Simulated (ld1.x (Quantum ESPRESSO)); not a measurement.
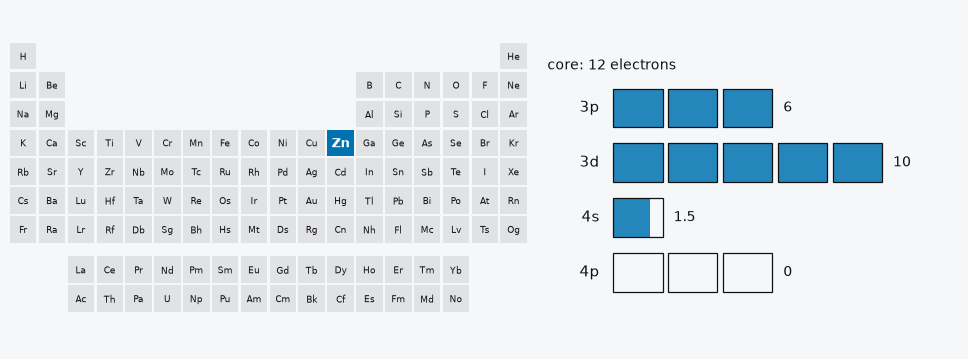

Left, the place of zinc in the periodic table; right, the valence shells of the reference configuration: a box for each of the 2l + 1 orbitals, shaded by the share of the shell that is filled, with the electron count at the right.

Run report: Zn, pseudopotential generation (part 1 of 2)

Zinc (Zn, Z = 30), core [Ne] 3s2, reference valence 3p6 3d10 4s1.5 4p0 (an ion of charge +0.5), valence charge 18. Computed at this level: PAW potential, LDA (PZ), scalar-relativistic, made with ld1.x (Quantum ESPRESSO) 7.5.

## The program's output
```
     Program LD1 v.7.5
     --------------------------- All-electron run ----------------------------

     Zn
     scalar relativistic calculation

     atomic number is 30.00
     dft =PZ   lsd =0 sic =0 latt =0  beta=0.20 tr2=1.0E-14
     Exchange-correlation= PZ
                           (   1   1   0   0   0   0   0)
     mesh =1201 r(mesh) =  99.36527 a.u. xmin = -7.00 dx = 0.01250
     1 Ry =  13.60569312 eV, c = 137.03599908

     n l     nl                  e(Ry)          e(Ha)          e(eV)
     1 0     1S 1( 2.00)      -699.1117      -349.5559     -9511.8999
     2 0     2S 1( 2.00)       -85.3149       -42.6574     -1160.7683
     2 1     2P 1( 6.00)       -74.0908       -37.0454     -1008.0572
     3 0     3S 1( 2.00)        -9.7963        -4.8982      -133.2855
     3 1     3P 1( 6.00)        -6.4625        -3.2313       -87.9272
     3 2     3D 1(10.00)        -1.1070        -0.5535       -15.0621
     4 0     4S 1( 1.50)        -0.7456        -0.3728       -10.1438
     4 1     4P 1( 0.00)        -0.3252        -0.1626        -4.4241

     final scf error:  7.5E-15 reached in  25 iterations

     Etot =   -3586.332407 Ry,   -1793.166204 Ha,  -48794.538173 eV

     Ekin =    3642.002433 Ry,    1821.001216 Ha,   49551.967453 eV
     Encl =   -8637.939545 Ry,   -4318.969773 Ha, -117525.154670 eV
     Eh   =    1546.912526 Ry,     773.456263 Ha,   21046.817119 eV
     Exc  =    -137.307821 Ry,     -68.653910 Ha,   -1868.168076 eV

     normalization and overlap integrals

     s(1S/1S) =  1.000000  <r> =   0.0504  <r2> =    0.0034  r(max) =   0.0329
     s(2S/2S) =  1.000000  <r> =   0.2266  <r2> =    0.0606  r(max) =   0.1894
     s(2P/2P) =  1.000000  <r> =   0.1985  <r2> =    0.0483  r(max) =   0.1513
     s(3S/3S) =  1.000000  <r> =   0.6825  <r2> =    0.5387  r(max) =   0.5908
     s(3P/3P) =  1.000000  <r> =   0.7143  <r2> =    0.6036  r(max) =   0.5908
     s(3D/3D) =  1.000000  <r> =   0.9051  <r2> =    1.1066  r(max) =   0.5620
     s(4S/4S) =  1.000000  <r> =   2.4910  <r2> =    7.1958  r(max) =   2.0366
     s(4P/4P) =  1.000000  <r> =   3.4355  <r2> =   13.9352  r(max) =   2.7150

     ------------------------ End of All-electron run ------------------------

     --------------------- Generating PAW atomic setup --------------------

      Generating local potential from pseudized AE potential:
      Matching radius rcloc =   0.9000

      Local pseudo, rcloc= 0.904 Estimated cut-off energy=    30.24 Ry

      Computing core charge for nlcc:

       r > 0.31 : true rho core
      Core charge pseudized with two Bessel functions
      Integrated core pseudo-charge :   9.54
      Wfc-us  4S rcutus= 2.223  Estimated cut-off energy=     9.23 Ry
      Wfc-us  4S rcutus= 2.223  Estimated cut-off energy=    10.87 Ry
      Wfc-us  3P rcutus= 2.223  Estimated cut-off energy=    18.75 Ry
      Wfc-us  4P rcutus= 2.223  Estimated cut-off energy=    14.71 Ry
      Wfc-us  3D rcutus= 1.190  Estimated cut-off energy=    81.82 Ry
      Wfc-us  3D rcutus= 1.190  Estimated cut-off energy=    88.94 Ry

     Required augmentation: PSQ   radius:    2.250000

     Q pseudized with Bessel functions
     Expected ecutrho=     542.9316 due to l1=  2   l2=  2

     Estimated PAW energy = -446.324818 Ryd

     The PAW screened D coefficients
     2.04358     1.80385     0.00000     0.00000     0.00000     0.00000
     1.80385     1.59628     0.00000     0.00000     0.00000     0.00000
     0.00000     0.00000    -6.30321    -0.27513     0.00000     0.00000
     0.00000     0.00000    -0.27513     0.27011     0.00000     0.00000
     0.00000     0.00000     0.00000     0.00000    -2.00850    -1.11637
     0.00000     0.00000     0.00000     0.00000    -1.11637    -0.61178

     The PAW descreened D coefficients (US)
     0.59165     0.44360     0.00000     0.00000     0.00000     0.00000
     0.44360     0.32287     0.00000     0.00000     0.00000     0.00000
     0.00000     0.00000    13.08325     2.82537     0.00000     0.00000
     0.00000     0.00000     2.82537     0.54886     0.00000     0.00000
     0.00000     0.00000     0.00000     0.00000     7.78352     4.95169
     0.00000     0.00000     0.00000     0.00000     4.95169     3.14629

     ------------------- End of pseudopotential generation -------------------

     --------------------------- All-electron run ----------------------------

     Zn
     scalar relativistic calculation

     atomic number is 30.00
     dft = SLA  PZ   NOGX NOGC   lsd =0 sic =0 latt =0  beta=0.20 tr2=1.0E-14
     Exchange-correlation=  SLA  PZ   NOGX NOGC
                           (   1   1   0   0   0   0   0)
     mesh =1201 r(mesh) =  99.36527 a.u. xmin = -7.00 dx = 0.01250
     1 Ry =  13.60569312 eV, c = 137.03599908

     n l     nl                  e(Ry)          e(Ha)          e(eV)
     1 0     1S 1( 2.00)      -699.1117      -349.5559     -9511.8999
     2 0     2S 1( 2.00)       -85.3149       -42.6574     -1160.7683
     2 1     2P 1( 6.00)       -74.0908       -37.0454     -1008.0572
     3 0     3S 1( 2.00)        -9.7963        -4.8982      -133.2855
     3 1     3P 1( 6.00)        -6.4625        -3.2313       -87.9272
     3 2     3D 1(10.00)        -1.1070        -0.5535       -15.0621
     4 0     4S 1( 1.50)        -0.7456        -0.3728       -10.1438
     4 1     4P 1( 0.00)        -0.3252        -0.1626        -4.4241

     final scf error:  7.5E-15 reached in  25 iterations

     Etot =   -3586.332407 Ry,   -1793.166204 Ha,  -48794.538173 eV

     Ekin =    3642.002433 Ry,    1821.001216 Ha,   49551.967453 eV
     Encl =   -8637.939545 Ry,   -4318.969773 Ha, -117525.154670 eV
     Eh   =    1546.912526 Ry,     773.456263 Ha,   21046.817119 eV
     Exc  =    -137.307821 Ry,     -68.653910 Ha,   -1868.168076 eV

     normalization and overlap integrals

     s(1S/1S) =  1.000000  <r> =   0.0504  <r2> =    0.0034  r(max) =   0.0329
     s(2S/2S) =  1.000000  <r> =   0.2266  <r2> =    0.0606  r(max) =   0.1894
     s(2P/2P) =  1.000000  <r> =   0.1985  <r2> =    0.0483  r(max) =   0.1513
     s(3S/3S) =  1.000000  <r> =   0.6825  <r2> =    0.5387  r(max) =   0.5908
     s(3P/3P) =  1.000000  <r> =   0.7143  <r2> =    0.6036  r(max) =   0.5908
     s(3D/3D) =  1.000000  <r> =   0.9051  <r2> =    1.1066  r(max) =   0.5620
     s(4S/4S) =  1.000000  <r> =   2.4910  <r2> =    7.1958  r(max) =   2.0366
     s(4P/4P) =  1.000000  <r> =   3.4355  <r2> =   13.9352  r(max) =   2.7150

     ------------------------ End of All-electron run ------------------------

     Computing logarithmic derivative in   2.44140

       Warning: n=3, l=1 expected 1 nodes, found 0
       Setting wfc to zero for this iteration
       (This warning will only be printed once per wavefunction)

       Zero norm: self consistency problem; state:  4 (l=  1, j=0.0)
     Computing logarithmic derivative in   2.44140
     Computing the partial wave expansion
     R is outside the sphere for l=    0 j= 0.00
     R is outside the sphere for l=    0 j= 0.00
     R is outside the sphere for l=    1 j= 0.00
     R is outside the sphere for l=    1 j= 0.00
     R is outside the sphere for l=    2 j= 0.00
     R is outside the sphere for l=    2 j= 0.00

     ---------------------- Testing the pseudopotential ----------------------

     Zn
     scalar relativistic calculation

     atomic number is 30.00   valence charge is 18.00
     dft = SLA  PZ   NOGX NOGC   lsd =0 sic =0 latt =0  beta=0.20 tr2=1.0E-14
     mesh =1201 r(mesh) =  99.36527 xmin = -7.00 dx = 0.01250

     n l     nl             e AE (Ry)        e PS (Ry)    De AE-PS (Ry)
     2 1     3P   1( 6.00)       -6.46253       -6.46254        0.00001
     3 2     3D   1(10.00)       -1.10705       -1.10706        0.00002
     1 0     4S   1( 1.50)       -0.74555       -0.74556        0.00000
     3 1     4P   1( 0.00)       -0.32517       -0.32517        0.00000

     eps = 2.1E-15  iter =  4

     Etot =   -3586.332407 Ry,   -1793.166204 Ha,  -48794.538173 eV
     Etotps =  -446.324877 Ry,    -223.162439 Ha,   -6072.559311 eV

     Ekin =     427.643337 Ry,     213.821668 Ha,    5818.384007 eV
     Encl =   -1046.861264 Ry,    -523.430632 Ha,  -14243.273099 eV
     Ehrt =     310.200848 Ry,     155.100424 Ha,    4220.497544 eV
     Ecxc =    -137.307798 Ry,     -68.653899 Ha,   -1868.167764 eV
     (Ecc =     -48.924344 Ry,     -24.462172 Ha,    -665.649607 eV)

     ---------------------- End of pseudopotential test ----------------------
```

## Output of the test run (extracts)
```
     ---------------------- Testing the pseudopotential ----------------------

     Zn
     scalar relativistic calculation

     atomic number is 30.00   valence charge is 18.00
     dft =SLA  PZ   NOGX NOGC   lsd =0 sic =0 latt =0  beta=0.20 tr2=1.0E-14
     mesh =1201 r(mesh) =  99.36527 xmin = -7.00 dx = 0.01250

     n l     nl             e AE (Ry)        e PS (Ry)    De AE-PS (Ry)
     2 1     3P   1( 6.00)       -6.46253       -6.46254        0.00001
     3 2     3D   1(10.00)       -1.10705       -1.10706        0.00002
     1 0     4S   1( 1.50)       -0.74555       -0.74556        0.00000
     3 1     4P   1( 0.00)       -0.32517       -0.32517        0.00000

     eps = 2.1E-15  iter =  4

     Etot =   -3586.332407 Ry,   -1793.166204 Ha,  -48794.538173 eV
     Etotps =  -446.324877 Ry,    -223.162439 Ha,   -6072.559311 eV

     Ekin =     427.643337 Ry,     213.821668 Ha,    5818.384007 eV
     Encl =   -1046.861264 Ry,    -523.430632 Ha,  -14243.273099 eV
     Ehrt =     310.200848 Ry,     155.100424 Ha,    4220.497544 eV
     Ecxc =    -137.307798 Ry,     -68.653899 Ha,   -1868.167764 eV
     (Ecc =     -48.924344 Ry,     -24.462172 Ha,    -665.649607 eV)

     ---------------------- End of pseudopotential test ----------------------

     ---------------------- Testing the pseudopotential ----------------------

     Zn
     scalar relativistic calculation

     atomic number is 30.00   valence charge is 18.00
     dft =SLA  PZ   NOGX NOGC   lsd =0 sic =0 latt =0  beta=0.20 tr2=1.0E-14
     mesh =1201 r(mesh) =  99.36527 xmin = -7.00 dx = 0.01250

     n l     nl             e AE (Ry)        e PS (Ry)    De AE-PS (Ry)
     2 1     3P   1( 6.00)       -6.11955       -6.11985        0.00030
     3 2     3D   1(10.00)       -0.76600       -0.76622        0.00022
     1 0     4S   1( 2.00)       -0.45758       -0.45754       -0.00004
     3 1     4P   1( 0.00)       -0.09070       -0.09070        0.00000

     eps = 6.5E-15  iter = 10

     Etot =   -3586.632149 Ry,   -1793.316075 Ha,  -48798.616369 eV
     Etotps =  -446.624646 Ry,    -223.312323 Ha,   -6076.637876 eV
     dEtot_ae =      -0.299742 Ry
     dEtot_ps =      -0.299769 Ry,   Delta E=       0.000027 Ry

     Ekin =     427.863979 Ry,     213.931989 Ha,    5821.385995 eV
     Encl =   -1053.200771 Ry,    -526.600386 Ha,  -14329.526491 eV
     Ehrt =     316.234075 Ry,     158.117037 Ha,    4302.583776 eV
     Ecxc =    -137.521928 Ry,     -68.760964 Ha,   -1871.081155 eV
     (Ecc =     -48.924344 Ry,     -24.462172 Ha,    -665.649607 eV)

     ---------------------- End of pseudopotential test ----------------------

     ---------------------- Testing the pseudopotential ----------------------

     Zn
     scalar relativistic calculation

     atomic number is 30.00   valence charge is 18.00
     dft =SLA  PZ   NOGX NOGC   lsd =0 sic =0 latt =0  beta=0.20 tr2=1.0E-14
     mesh =1201 r(mesh) =  99.36527 xmin = -7.00 dx = 0.01250

     n l     nl             e AE (Ry)        e PS (Ry)    De AE-PS (Ry)
     2 1     3P   1( 6.00)       -6.83712       -6.83679       -0.00032
     3 2     3D   1(10.00)       -1.47867       -1.47844       -0.00023
     1 0     4S   1( 1.00)       -1.05453       -1.05460        0.00007
     3 1     4P   1( 0.00)       -0.58792       -0.58792        0.00000

     eps = 3.0E-16  iter = 10

     Etot =   -3585.883189 Ry,   -1792.941594 Ha,  -48788.426244 eV
     Etotps =  -445.875593 Ry,    -222.937797 Ha,   -6066.446495 eV
     dEtot_ae =       0.449218 Ry
     dEtot_ps =       0.449284 Ry,   Delta E=      -0.000065 Ry

     Ekin =     427.277536 Ry,     213.638768 Ha,    5813.407027 eV
     Encl =   -1039.860217 Ry,    -519.930109 Ha,  -14148.019003 eV
     Ehrt =     303.786054 Ry,     151.893027 Ha,    4133.219832 eV
     Ecxc =    -137.078966 Ry,     -68.539483 Ha,   -1865.054350 eV
     (Ecc =     -48.924344 Ry,     -24.462172 Ha,    -665.649607 eV)

     ---------------------- End of pseudopotential test ----------------------

     ---------------------- Testing the pseudopotential ----------------------

     Zn
     scalar relativistic calculation

     atomic number is 30.00   valence charge is 18.00
     dft =SLA  PZ   NOGX NOGC   lsd =0 sic =0 latt =0  beta=0.20 tr2=1.0E-14
     mesh =1201 r(mesh) =  99.36527 xmin = -7.00 dx = 0.01250

     n l     nl             e AE (Ry)        e PS (Ry)    De AE-PS (Ry)
     2 1     3P   1( 6.00)       -7.66275       -7.66164       -0.00111
     3 2     3D   1(10.00)       -2.29479       -2.29396       -0.00083
     1 0     4S   1( 0.00)       -1.70832       -1.70862        0.00029
     3 1     4P   1( 0.00)       -1.15374       -1.15374        0.00000

     eps = 5.5E-15  iter =  7

     Etot =   -3584.503714 Ry,   -1792.251857 Ha,  -48769.657528 eV
     Etotps =  -444.495815 Ry,    -222.247908 Ha,   -6047.673656 eV
     dEtot_ae =       1.828694 Ry
     dEtot_ps =       1.829062 Ry,   Delta E=      -0.000368 Ry

     Ekin =     426.063391 Ry,     213.031696 Ha,    5796.887751 eV
     Encl =   -1024.163973 Ry,    -512.081987 Ha,  -13934.460730 eV
     Ehrt =     290.214111 Ry,     145.107056 Ha,    3948.564139 eV
     Ecxc =    -136.609344 Ry,     -68.304672 Ha,   -1858.664816 eV
     (Ecc =     -48.924344 Ry,     -24.462172 Ha,    -665.649607 eV)

     ---------------------- End of pseudopotential test ----------------------

     ---------------------- Testing the pseudopotential ----------------------

     Zn
     scalar relativistic calculation

     atomic number is 30.00   valence charge is 18.00
     dft =SLA  PZ   NOGX NOGC   lsd =0 sic =0 latt =0  beta=0.20 tr2=1.0E-14
     mesh =1201 r(mesh) =  99.36527 xmin = -7.00 dx = 0.01250

     n l     nl             e AE (Ry)        e PS (Ry)    De AE-PS (Ry)
     2 1     3P   1( 6.00)      -10.90654       -1.11945       -9.78709  !
     3 2     3D   1( 8.00)       -5.41473       -1.71016       -3.70458  !
     1 0     4S   1( 0.00)       -3.64176       -3.64176        0.00000
     3 1     4P   1( 0.00)       -2.87536       -2.87536        0.00000

     eps = 4.6E-17  iter = 30

     Etot =   -3576.930517 Ry,   -1788.465259 Ha,  -48666.618937 eV
     Etotps =  -113.465858 Ry,     -56.732929 Ha,   -1543.781647 eV
     dEtot_ae =       9.401890 Ry
     dEtot_ps =     332.859019 Ry,   Delta E=    -323.457128 Ry

     Ekin =     -20.397950 Ry,     -10.198975 Ha,    -277.528250 eV
     Encl =       0.000000 Ry,       0.000000 Ha,       0.000000 eV
     Ehrt =       0.000000 Ry,       0.000000 Ha,       0.000000 eV
     Ecxc =     -93.067908 Ry,     -46.533954 Ha,   -1266.253397 eV
     (Ecc =     -48.924344 Ry,     -24.462172 Ha,    -665.649607 eV)

     ---------------------- End of pseudopotential test ----------------------
```

(Continued in part 2.) Outcome of the run: generated, but the overlap operator is not positive, so unusable; ld1.x warns of wrong node counts.

Cost: the run behind this took 3.5 s on one thread (processor not recorded).
